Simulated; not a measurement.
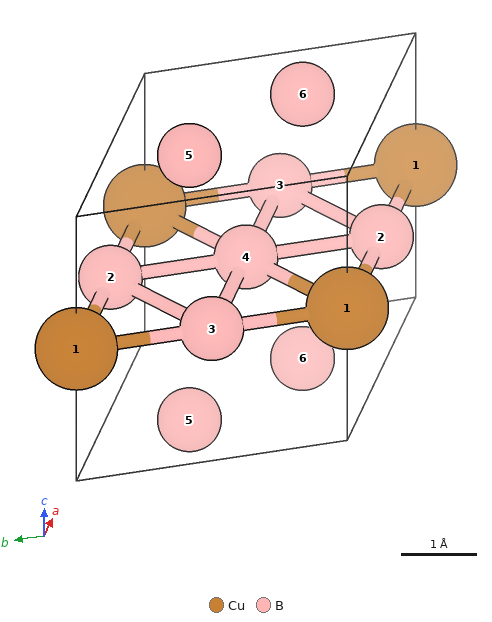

Figure 1. The input geometry (ball-and-stick view of the cell of the calculation, seen at an oblique angle; atoms are numbered from 1 in the order of the input).

CuB$_{5}$: single-point calculation

CuB$_{5}$ (6 atoms in the cell), computed with DFT, PBE, plane waves, PAW, no spin polarisation.

The structure was made by a generator, so it may or may not be a known phase. Figures and captions count atoms from 1; the log counts them from 0 in places.

The input
```yaml
crystal:
  lattice:
    - [3.7826838804, 0.0, 0.0]
    - [-1.8913419402, 3.2759003349, 0.0]
    - [0.0, 0.0, 4.1648297878]
  atoms:
    - { symbol: Cu, position: [0.0, 0.0, 0.5] }
    - { symbol: B, position: [0.5, 0.0, 0.5] }
    - { symbol: B, position: [0.0, 0.5, 0.5] }
    - { symbol: B, position: [0.5, 0.5, 0.5] }
    - { symbol: B, position: [0.3333333333, 0.6666666667, 0.0] }
    - { symbol: B, position: [0.6666666667, 0.3333333333, 0.0] }
basis:
  ecutwfc: 420
kpoints:
  mp_grid: { grid: [12, 12, 10] }
hamiltonian:
  xc: pbe
scf:
  occupations: { method: gaussian, width: 0.1 }
  mixing: { preconditioner: local_kerker }
output:
  forces: true
  eigenvalues: true
  stress: true
```

Hardware: 1 thread of Arm Neoverse V2, 24 GiB of memory available, shared host.

Run as:
```bash
dft run input.yaml --threads 1 --pin off --max-ram 2560MiB --backend cpu --events-out ev --progress --plain --runs-dir out
```

Log
```
Engine: dft, aarch64-unknown-linux-gnu
Pseudopotentials: kind: paw
Pseudopotential: Cu, paw, valence charge 19, recommended cutoff 420 eV (normal), Cu.paw
Pseudopotential: B, paw, valence charge 3, recommended cutoff 420 eV (normal), B.paw
Functional definition: PBE
  parameter kappa = 0.804
  parameter beta = 0.06672455060314922
  exchange = pbe_x(kappa = kappa, mu = beta*pi^2/3)
  correlation = pbe_c(beta = beta)
Crystal: 6 atoms, lattice volume = 51.609 Å³
Basis set: ecut = 420 eV, 1009 PW (Γ), exchange–correlation on 54×54×60 points (8 copies of the dense FFT grid, shifted against one another)
Bands: 23, of which v1, the nominal top of the filled ones, is band 17 counted from 1 (16 counted from 0)
Symmetry: 24 space group operations
Space group: P6/mmm (ITA 191), of the structure as read, at distance tolerance 3.7e-5 Å
k-points: 114 of 1440
Non-local potential: Cu, projectors of the file, l = 0: 3, l = 1: 2, l = 2: 3, l = 3: 1
Non-local potential: B, projectors of the file, l = 0: 2, l = 1: 2, l = 2: 1
PAW form: soft (Blöchl's): semilocal exchange-correlation on the pseudo side does not see the compensation charge
PAW one-centre angular grid: Cu, 590 points (default); XC on 64 Gauss nodes
PAW one-centre angular grid: B, 110 points (default); XC on 64 Gauss nodes
Initial density: superposition of atomic densities (neutral atoms: chi_scale 0, normalization atom), corrected by the library's trained network
Initial wavefunctions: pseudopotential atomic-orbital guess
Functional: x = pbe(κ = 0.804, μ = 0.2195149727645171), c = pbe(β = 0.06672455060314922)
SCF iter   1: F=—  HF=-7398.096672 eV  |F-HF|=—  |Δ(HF+E_count)|=         —  Δρ=5.25e-3  dr2=1.56e-2  ethr=1.77e-3  ⟨swp⟩=5.1  Hψ=11353  notcnv=0  defer=19
SCF iter   2: F=—  HF=-7398.094679 eV  |F-HF|=—  |Δ(HF+E_count)|=   1.99e-3  Δρ=2.83e-3  dr2=4.05e-3  ethr=4.59e-5  ⟨swp⟩=1.7  Hψ=4105  notcnv=0  defer=20
SCF iter   3: F=—  HF=-7398.095558 eV  |F-HF|=—  |Δ(HF+E_count)|=   8.79e-4  Δρ=4.26e-3  dr2=5.52e-3  ethr=1.19e-5  ⟨swp⟩=2.0  Hψ=4650  notcnv=0  defer=20
SCF iter   4: F=—  HF=-7398.094145 eV  |F-HF|=—  |Δ(HF+E_count)|=   1.41e-3  Δρ=4.43e-4  dr2=6.07e-5  ethr=1.19e-5  ⟨swp⟩=2.2  Hψ=3976  notcnv=0  defer=20
SCF iter   5: F=—  HF=-7398.094172 eV  |F-HF|=—  |Δ(HF+E_count)|=   2.70e-5  Δρ=1.01e-4  dr2=3.48e-6  ethr=1.79e-7  ⟨swp⟩=2.1  Hψ=3827  notcnv=0  defer=20
SCF iter   6: F=-7398.094171 eV  HF=-7398.094171 eV  |F-HF|=1.41e-8  |Δ(HF+E_count)|=   5.62e-7  Δρ=1.16e-5  dr2=4.68e-8  ethr=2.94e-10  ⟨swp⟩=7.6  Hψ=12550  notcnv=0
SCF 1 converged in 6 iterations: F = -7398.094171 eV  dr2 = 4.68e-8
  greatest PAW one-centre occupation: 1.000 electrons in one spin orbital (limit 2), on the Cu atom at site 0 (counted from 0), in its partial waves of l = 0
```

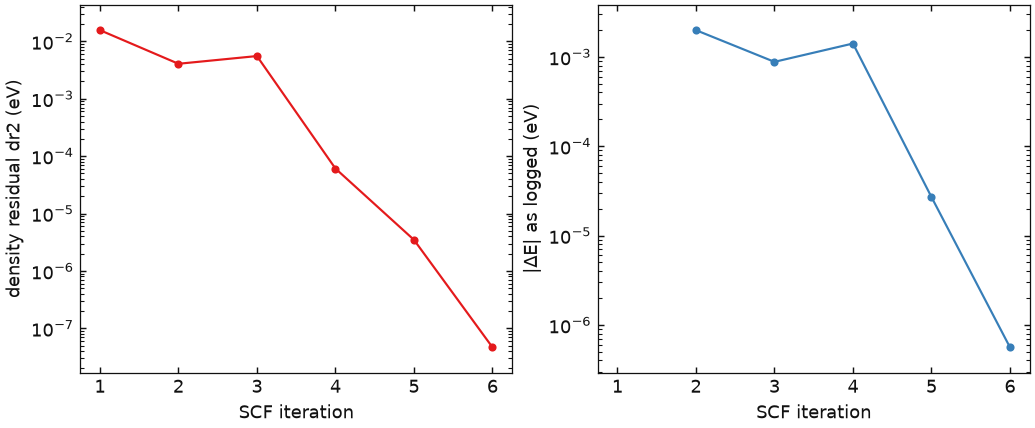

Figure 2. Convergence of the self-consistent field: density residual dr2 and size of the energy change against the SCF iteration. The residual falls almost steadily, with no more than small rises.

```
SCF converged after 6 iterations
Free energy (F): -7398.094171 eV
Harris-Foulkes:  -7398.094171 eV  (|F-HF|=1.41e-8)
Internal energy: -7398.091620 eV  (E = F + TS)
E sigma→0 (E₀):  -7398.092896 eV
Entropy (-TS):   -0.002552 eV (-0.425 meV/atom)
Fermi energy:    11.233571 eV
--- Per-component energies (eV) ---
  E_band       = -443.738040
  E_kinetic    = 527.819378
  E_local      = -5980.800661  (includes V_loc(G=0)·N_el)
  E_nonlocal   = 440.514424
  E_hartree    = 2660.287356
  E_xc         = -247.830540
  E_vxc        = -303.442349  (∫ρ·V_xc dr)
  E_paw        = -2046.337004  (= ΣΔE_a)
  E_vpaw       = -448.418789  (= ΣTr[D̂ρ^β])
  E_aug_tail   = 0.000220  (compensation charges beyond the density's cutoff)
  E_ewald      = -2751.744792
  E_smearing   = -0.002552  (= −TS)
  E_closure    = -0.000000  (closes the sum)
  Σ components = -7398.094171   (vs F -7398.094171, Δ=0.00e0)
--- Forces (eV/Å), atoms counted from 1 ---
  atom   1  Cu     0.00000000    -0.00000000     0.00000000
  atom   2  B      0.00000000     0.00000000     0.00000000
  atom   3  B      0.00000000     0.00000000     0.00000000
  atom   4  B      0.00000000     0.00000000     0.00000000
  atom   5  B      0.00000000    -0.00000000     0.00000000
  atom   6  B      0.00000000     0.00000000    -0.00000000
  max |Σ_I F_I| component: 1.85e-17 eV/Å
--- Stress (GPa, compression-positive) ---
       -0.000589      -0.000000      -0.000000
        0.000000      -0.000589      -0.000000
       -0.000000      -0.000000       0.006866
  P = ⅓ Tr σ = 0.0019 GPa (0.019 kbar)
--- Band table (eV; the first three rows and the last of 114) ---
  k-point 0: bands = ["-103.7918", "-61.4173", "-61.4173", "-60.6448", "-4.0610", "3.5479", "3.6445", "3.8433", "4.0303", "4.0303", "6.2537", "6.2537", "6.4151", "6.4151", "7.6623", "9.5630", "9.5630", "14.0429", "14.1658", "14.6402", "14.6402", "15.7218", "15.7468"]
  k-point 1: bands = ["-103.7918", "-61.4173", "-61.4173", "-60.6448", "-4.0126", "2.6014", "3.5546", "4.0433", "4.0433", "4.8872", "6.2391", "6.2391", "6.4425", "6.4425", "7.8119", "9.5311", "9.5311", "13.3092", "14.2896", "14.2896", "14.9917", "15.7628", "16.0667"]
  k-point 2: bands = ["-103.7918", "-61.4173", "-61.4173", "-60.6448", "-3.8753", "1.5752", "3.5720", "4.0780", "4.0780", "5.7973", "6.2131", "6.2131", "6.5021", "6.5021", "8.3804", "9.4452", "9.4452", "12.6510", "13.7945", "13.7945", "15.7612", "15.7612", "15.8526"]
  k-point 113: bands = ["-103.7919", "-61.4168", "-61.4168", "-60.6448", "-0.4432", "-0.4432", "1.5239", "2.6726", "2.6726", "4.6787", "4.6787", "6.1636", "6.8237", "6.8237", "7.0067", "11.7445", "11.7445", "14.9617", "14.9617", "14.9999", "14.9999", "16.6750", "16.6750"]
```

Results in brief

| quantity | value |
| --- | --- |
| outcome | converged |
| space group (tolerance 0.01 Å) | P6/mmm (191) |
| electrons treated | 34 |
| free energy | −7398.0942 eV |
| Fermi energy | 11.234 eV |
| gap on the k-point mesh | none (metallic) |
| pressure | 0.00 GPa |
| largest force (length of the vector) | under 0.001 eV/Å |
| wall time | 6.6 s |
| peak memory | 0.38 GiB |

Notes

Settings chosen away from the usual ones: scf.mixing.preconditioner set to local_kerker.
